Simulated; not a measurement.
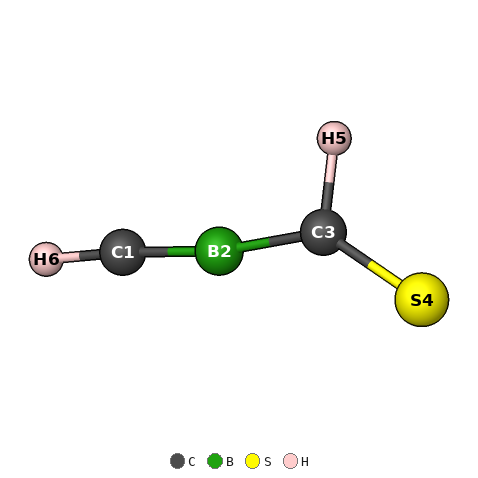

Atoms carry their numbers in the input. The species is neutral and a spin doublet. The geometry was computed by an optimisation with PBE-D4/def2-SVP. No frequency run is at hand to confirm it as a minimum.

How are the neighbours of atom 1 arranged?

Answer. C1 has 2 neighbours (B2 at 1.37, H6 at 1.09 Å); the arrangement is linear.

Describe the coordination of atom 3.

Answer. C3 has 3 neighbours (B2 at 1.49, S4 at 1.64, H5 at 1.13 Å); the arrangement is trigonal planar.

The calculation behind this (6 atoms in its input) took 24 s of wall time on 2 threads of Arm Neoverse V1. The host was shared, so the time is rough. The program was a development build.
